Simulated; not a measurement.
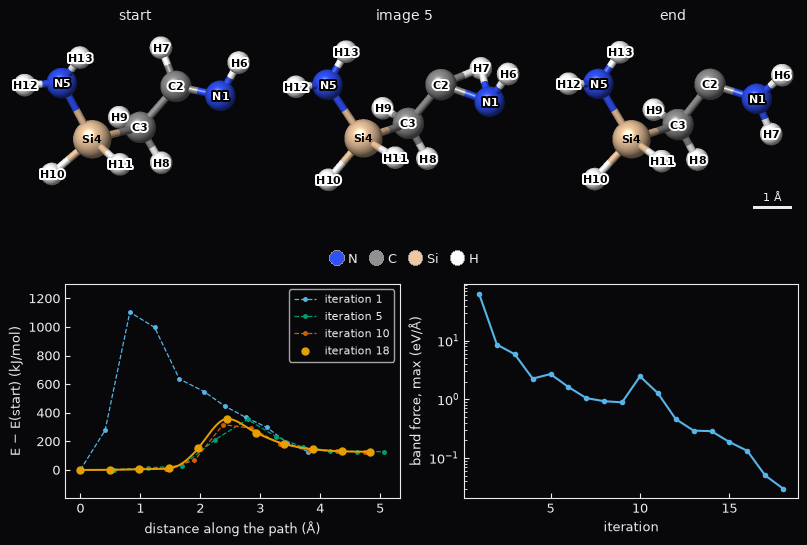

A search for the minimum-energy path of C2H8N2Si by the nudged elastic band. Images are numbered from 0 (start) to 10 (end). The plot follows the band through its iterations. A ball-and-stick model, seen at a tilt.

Computed with RKS PBE-D4/def2-mTZVP. Settings: 9 movable images; climbing image; force threshold 0.05 eV/Å; iteration limit 60; starting path through a guess of the saddle point.

**Did the band converge, and can the barrier be trusted?**

The result is final at these settings. The band converged in 18 iterations. The largest component of the band force went from 64 to 0.03 eV/Å. The climbing image converged on the top of the path. Its vibrational analysis gives one imaginary mode (1496i cm⁻¹), as a transition state must have. The first iteration put the highest image at 1103.6 kJ/mol. The energy climbs by 357.3 kJ/mol to image 5 and then falls by 230.0 kJ/mol, so the end point sits at +127.3 kJ/mol.

Wall-clock times: PBE-D4/def2-mTZVP vibrational analysis, 78 s; PBE-D4/def2-mTZVP path search (13 atoms), 4.4 min. They ran on 2 threads of Intel Xeon Platinum 8488C (Sapphire Rapids). This isn't a like-for-like benchmark. The hosts were shared, so the times are rough. The program was a development build.
